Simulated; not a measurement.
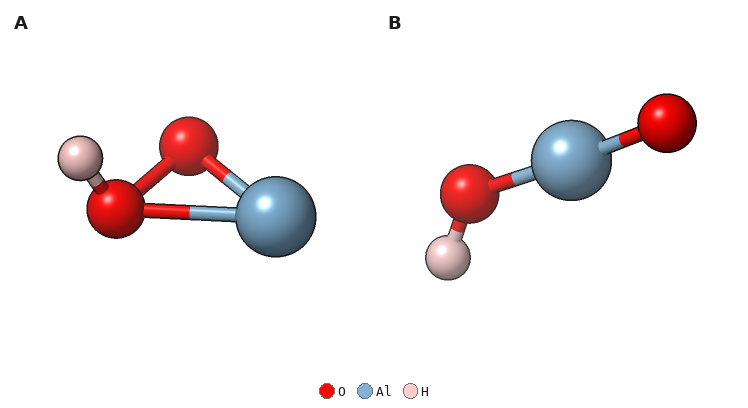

2 stationary structures of one formula. Geometries: PBE0-D4/def2-TZVP. Electronic energies: RHF-CCSD(T) (frozen core)/def2-TZVPP, without zero-point energy. No frequency run is at hand to confirm each as a minimum.

Which structure is the most stable?

Answer. B is lowest; A lies 69.3 kcal/mol above it (C1).

Give E(B) − E(A) in kcal/mol at these levels too: r2SCAN-D4/def2-TZVPP; PBE0-D4/def2-TZVP; RHF-CCSD(T) (frozen core)/def2-TZVPP; PBE-D4/def2-TZVPP; ωB97M-V/def2-TZVPP; PBE0-D4/def2-TZVPP; B3LYP-D4/def2-TZVPP.

```
                               level  E(B) − E(A) (kcal/mol)
                r2SCAN-D4/def2-TZVPP                   −71.4
                   PBE0-D4/def2-TZVP                   −64.9
RHF-CCSD(T) (frozen core)/def2-TZVPP                   −69.3
                   PBE-D4/def2-TZVPP                   −64.8
                  ωB97M-V/def2-TZVPP                   −65.1
                  PBE0-D4/def2-TZVPP                   −65.1
                 B3LYP-D4/def2-TZVPP                   −67.5
```

Timing: 14 timed runs behind this (inputs of 4 atoms) took 1 to 28 s of wall time each (median 2.1 s), on 2 threads of Intel Xeon Platinum 8175M. Among them: PBE-D4/def2-TZVPP (2 runs), 1 to 1.1 s each; PBE0-D4/def2-TZVP relaxation, 28 s. This isn't a like-for-like benchmark. The hosts were shared, and the program was a development build.
